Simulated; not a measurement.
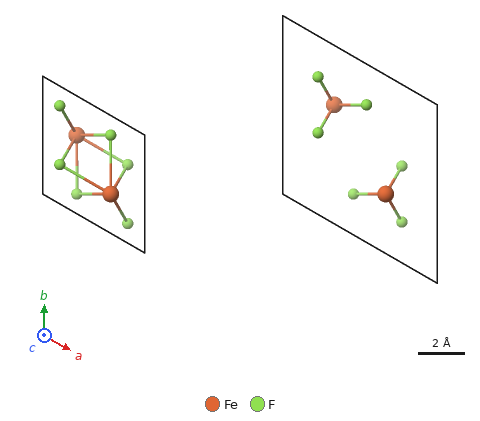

Two geometries of solid FeF₃ (built on the Ni3Sn (D0_19)_194 type) (coarse preliminary run), drawn at one scale. One is the start of a relaxation, the other its converged end. The picture is a ball-and-stick view of the cell of the calculation, seen along the c axis.

Computed with DFT PBE, scalar-relativistic, plane waves, PAW. (plane-wave cutoff 420 eV; k-point mesh 6 × 6 × 4; occupations gaussian; smearing width 0.1 eV; collinear spin; cell and atoms relaxed; force threshold 0.04 eV/Å; at most 70 steps)

Question: Which one is relaxed?

Answer: The right one is the relaxed one. Case: Ni3Sn (D0_19) type (P6_3/mmc, No. 194). The largest moves relative to the cell, 0.85 Å, are those of F atoms. Fe stays in place. Cell: a = b 5.223 → 7.910 Å (+51.4 %), c 4.193 → 2.753 Å (−34.3 %). Volume +50.6 %. Among the contacts that change: F–Fe 2.612 → 4.045 Å, F–Fe 2.580 → 1.986 Å. The space group stays P6_3/mmc (No. 194). The energy falls by 7.804 eV per cell of the calculation in 22 accepted moves (28 points after the start). The largest force component goes from 1.5 to 0.0057 eV/Å. The pressure goes from −20.16 to 0.12 GPa. At 6 points the geometry stayed and the basis and grid were re-selected for the new cell (energy shift of 0.551 eV per cell of the calculation at most each time). The run took 9.5 min on 1 thread of Arm Neoverse V2, with other jobs on the host, peak memory 0.56 GiB.
